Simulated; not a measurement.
# A ladder of settings on random diamond-structure alloy of Si and Ge (64 atoms), part 3 of 3

Aim: see how far forces, energy, pressure and gap of random diamond-structure alloy of Si and Ge (64 atoms) move when the settings change, and what each change costs. A setting counts as converged where the r.m.s. difference of forces stays under 1 % of the r.m.s. force.

Kohn-Sham DFT, PBE, PAW (set soft_2), plane waves.

The cell: 33 Si and 31 Ge. The host structure and its lattice constant were typed by rule, without a check against the phase diagram. Sampling is at Γ alone, for a cell whose shortest periodic width is 11 Å.

So far. Step 6 (Cutoff 350 eV): Forces differ from the reference by 0.41 meV/Å r.m.s., 0.72 % of their size, within a tolerance of 1 %; the energy by +6.4 meV/atom and the pressure by +0.030 GPa. Step 7 (A changed input): The fault in the input: atoms that overlap (crystal.atoms[54].position = [0.75903364, 0.00089, 0.75421]). The fix is to restore the position.

## 9. The reference in detail (continued)

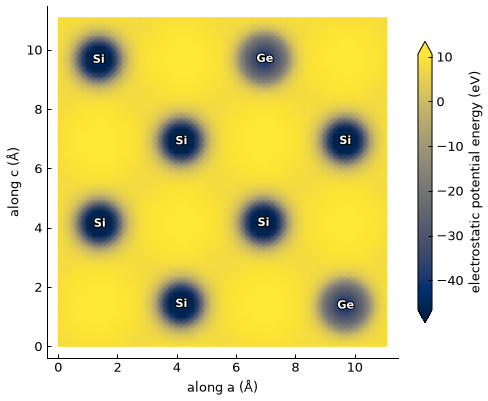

Electrostatic potential energy in the ac plane at fractional y = 0.001, with atoms of Si and Ge within 0.2 Å of it. With pseudopotentials it is smooth inside the atoms' cores, unlike the true potential. The map starts off the cell's origin, so that atoms lie inside it.

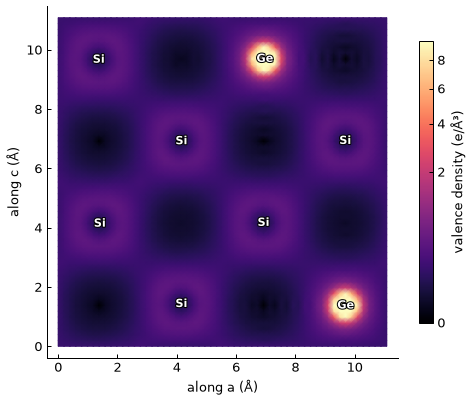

Valence density in the ac plane at fractional y = 0.001, with atoms of Si and Ge within 0.2 Å of it. It is the smooth field of the valence electrons, not physical close to the nuclei. The map starts off the cell's origin, so that atoms lie inside it. The colour scale is stretched toward low values.

Mean intrinsic-atomic-orbital charges: Ge -0.04, Si +0.04 e. Charges this small depend on the projection, at times even in sign. The charge on Ge changes by +0.023 e for each Ge neighbour that takes the place of another kind, on average. The largest share in the top eV of filled states is Ge p (58 % of the projected weight), and in the lowest eV of empty states Si p (34 % of the projected weight).

## 10. Distances and neighbours

Bonds and neighbours are counted at the geometry of the runs.

Density 3.88 g/cm³, 21.27 Å³ an atom.

Pair distribution functions g(r), in bins of 0.2 Å:

```tsv
r (Å)	total	Si-Si	Si-Ge	Ge-Ge
2.30	3.04	6.15	2.81	0.00
2.50	2.83	0.00	2.88	5.95
2.70	0.00	0.00	0.00	0.00
2.90	0.00	0.00	0.00	0.00
3.10	0.00	0.00	0.00	0.00
3.30	0.00	0.00	0.00	0.00
3.50	0.00	0.00	0.00	0.00
3.70	0.00	0.00	0.00	0.00
3.90	6.62	6.11	7.18	6.00
4.10	0.00	0.00	0.00	0.00
4.30	0.00	0.00	0.00	0.00
4.50	2.74	2.72	2.69	2.87
4.70	2.07	2.18	2.02	2.05
4.90	0.00	0.00	0.00	0.00
5.10	0.00	0.00	0.00	0.00
5.30	0.00	0.00	0.00	0.00
5.50	1.60	1.56	1.62	1.61
5.70	0.05	0.06	0.07	0.00
5.90	0.38	0.25	0.40	0.47
6.10	2.41	2.50	2.42	2.28
6.30	0.00	0.00	0.00	0.00
6.50	0.00	0.00	0.00	0.00
6.70	2.98	2.93	3.11	2.73
6.90	1.44	1.18	1.62	1.33
7.10	1.42	1.33	1.47	1.43
7.30	1.20	1.27	1.16	1.19
7.50	0.00	0.00	0.00	0.00
7.70	0.21	0.30	0.11	0.32
```

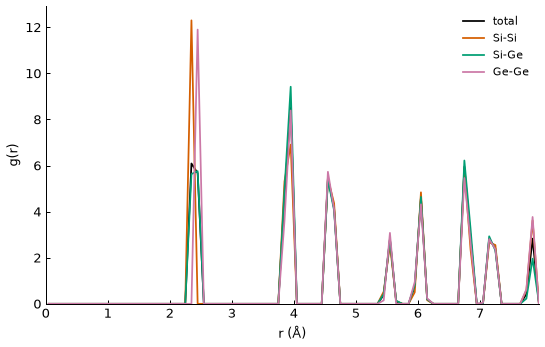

Pair distribution functions.

Bonds by pair of elements; cutoffs follow the first minimum of g(r), held within bounds set by covalent radii, and pairs that aren't listed don't count as bonded:

```tsv
pair A-B	cutoff (Å)	bonds	mean length (Å)	spread (Å)	shortest (Å)	B about A	A about B
Si-Si	2.77	35	2.37	0.006	2.35	2.12	2.12
Si-Ge	2.83	62	2.40	0.007	2.39	1.88	2
Ge-Ge	2.83	31	2.43	0.006	2.42	2	2
```

How many atoms have how many bonded neighbours:

```tsv
element	mean	4
Ge	4	31
Si	4	33
```

Rings of the network by King's shortest-path rule, up to 12 atoms, one path for each pair of neighbours; H, halogens, alkali and alkaline-earth atoms are left out, and the last column divides by all other atoms, bonded or not:

```tsv
ring size (atoms)	rings	per network atom
6	128	2
```

Counting bonds as in the table, all Ge atoms have 4 and all Si atoms have 4 bonded neighbours. All rings counted have 6 atoms.

A closer look about Ge4, which bears the longest force: 10 atoms, nearest first, numbered in the order of the input, with positions taken from that point.

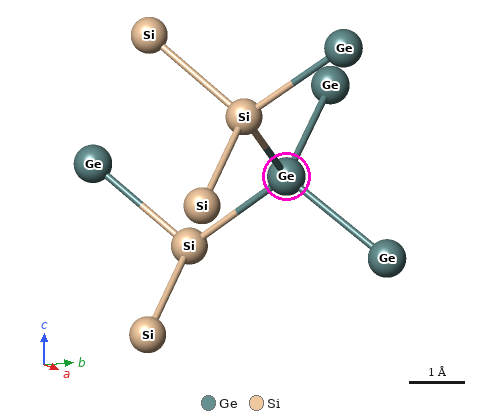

The atoms of the table, within 3.9 Å (arrows a, b, c point along x, y, z); some may hide others; the central atom is ringed.

```tsv
atom	x	y	z	distance (Å)	bonds	intrinsic-atomic-orbital charge (e)	Fx	Fy	Fz (eV/Å)
Ge4	0.00	0.00	0.00	0.00	4	-0.04	0.021	-0.168	-0.016
Si3	-1.37	-1.36	-1.41	2.39	4	0.06	0.010	-0.026	-0.027
Si15	1.39	-1.38	1.39	2.40	4	0.05	-0.021	-0.039	0.050
Ge21	1.40	1.43	-1.39	2.44	4	-0.02	0.053	-0.063	-0.061
Ge25	-1.40	1.42	1.40	2.44	4	-0.02	-0.058	-0.081	0.064
Si10	0.01	-2.70	2.77	3.87	4	0.07	0.061	0.004	-0.078
Ge38	-2.78	-2.70	-0.02	3.88	4	-0.07	-0.033	0.062	-0.086
Si6	2.75	-2.74	0.02	3.88	4	0.01	-0.077	-0.023	0.052
Si2	0.00	-2.72	-2.77	3.88	4	0.00	-0.050	0.069	0.062
Ge16	2.74	0.05	2.77	3.90	4	-0.05	-0.144	-0.014	-0.014
```

The column of bonds counts only the pairs Si-Si within 2.77 Å, Si-Ge within 2.83 Å, Ge-Ge within 2.83 Å; other neighbours, such as metal atoms beside each other in a compound, aren't counted, and periodic images can show an atom twice.

## 11. Outcome

```json
{"free energy per atom": "-2408.0795 eV/atom", "density": "3.878 g/cm³", "pressure": "2.899 GPa", "r.m.s. force component": "0.05693 eV/Å", "gap (highest filled to lowest empty level)": "0.4241 eV", "wall time of the 6 DFT runs": "6.7 min"}
```

In words: No finished run tests a higher cutoff or a denser k-mesh on its own, so convergence there is open. Of the numerical variants, support functions low (0.34 %) and cutoff 350 eV (0.72 %) stay within 1 % of the reference. Among the changes of functional, dispersion, potentials or spin set against this reference, JTH PAW set (1080 eV) moves the forces most, by 5.5 meV/Å r.m.s. (9.6 %). At 64 atoms the run with support functions low takes roughly 6.7 times the time of plane waves (whose run also made extra analyses, so the like-for-like ratio is larger), in 11 SCF cycles against 8. Differences between support functions and plane waves include what basis error the plane-wave run still has.

Between filled and empty levels lie 0.424 eV at Γ alone; the mesh holds the band edges only if they fold onto it, so the gap at this level can be narrower or closed, while semilocal functionals tend to narrow gaps against experiment. Counting bonds as in the table, all Ge atoms have 4 and all Si atoms have 4 bonded neighbours.

Caveats: The pressure of 2.9 GPa means that a free cell would grow at this level.

Measured cost of this study's runs, whether or not they are used above (Si33Ge31, 64 atoms, k-mesh 1×1×1), all on 4 threads of Arm Neoverse V2, shared host:

| run | level | cutoff | wall time |
| --- | --- | --- | --- |
| SCF and DOS | PBE | 420 eV | 16 s |
| SCF and DOS | PBE+D4 | 420 eV | 15 s |
| SCF and DOS | PBE, low-accuracy support functions | 420 eV | 1.8 min |
| SCF and DOS | PBE | 1080 eV | 66 s |
| SCF and DOS | PBE | 350 eV | 12 s |
| SCF (altered settings) | PBE | 420 eV | 3.1 min |

[Logs are printed without paths, hosts, clocks, repeated set-up lines and the standing remarks that a program may print on its own settings, such as how far it seeks lower states.]

[Hosts, paths, dates, database ids (printed as entryN), source tags and the programs' standing remarks are cut or masked in the printed files.]
